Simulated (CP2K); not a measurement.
Consider glyoxal at its PBE geometry (Å).

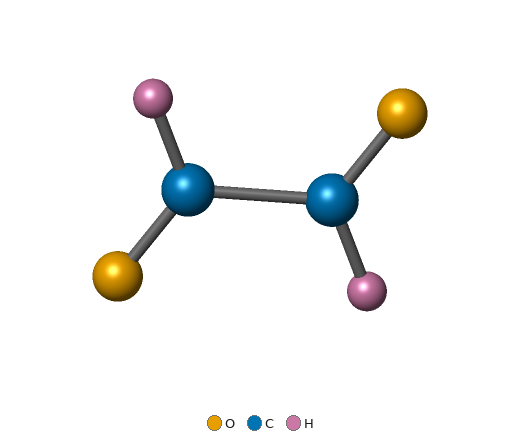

The molecule (oxygen orange, carbon blue, hydrogen pink).

```xyz
6

O     1.3888   -0.2779   -1.0187
C     0.7522   -0.1286    0.0103
C    -0.7524    0.1286   -0.0103
O    -1.3885    0.2779    1.0188
H     1.2136   -0.1667    1.0244
H    -1.2137    0.1667   -1.0245
```

Method: CP2K XAS_TDP, all-electron GAPW, PBEh(45%), aug-cc-pVTZ, TDA, no relativity.

Q: Where do the O K-edge lines lie, and how strong are they?

Leading lines: O1 525.31 eV. The leading line of an atom is its first one with 35 % of the strongest within 2.5 eV of its lowest line over the strength cut. 

The first six lines of each atom computed with a strength over 0.0015:

| atom | energy (eV) | states | strength, one atom |
| --- | --- | --- | --- |
| O1 (bonded to C), 2 alike | 525.31 | 1 | 0.0486 |
|  | 531.70 | 1 | 0.0024 |
|  | 533.27 | 1 | 0.0017 |
|  | 534.39 | 1 | 0.0057 |
|  | 534.80 | 1 | 0.0033 |
|  | 535.26 | 1 | 0.0059 |

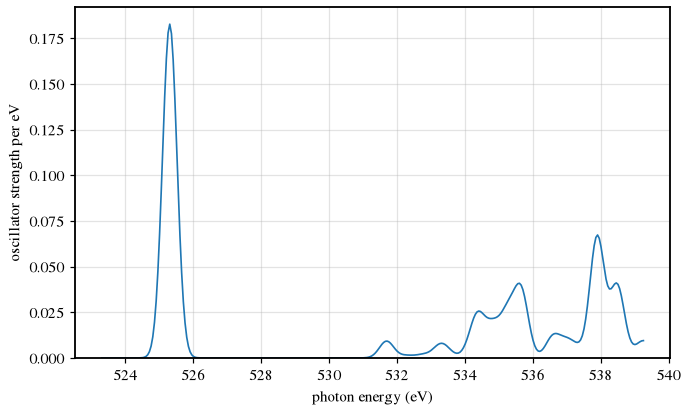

All atoms added, broadened by 0.5 eV.

Lines are vertical, at one geometry, with no vibrational structure. Without a correction of the core level, line positions, and the gaps between valence and Rydberg lines, follow the share of exact exchange. At this level such K lines come out 3 to 6 eV under measured ones. These values hold no scalar relativity, about 0.4 eV for O 1s. Rydberg lines, and the discretised continuum above threshold, depend on the basis and the box.

The run (CP2K, core-level spectrum, PBEh(45%), all-electron, C2H2O2, 6 atoms, basis aug-cc-pVTZ) took 52 s on 2 threads of Arm Neoverse V2, shared host.

[Banner, clock and machine lines of the logs are left out without a mark of their own.]

[Logs are printed without paths, hosts, clocks, repeated set-up lines and the standing remarks that a program may print on its own settings, such as how far it seeks lower states.]

[Hosts, paths, dates, database ids (printed as entryN), source tags and the programs' standing remarks are cut or masked in the printed files.]
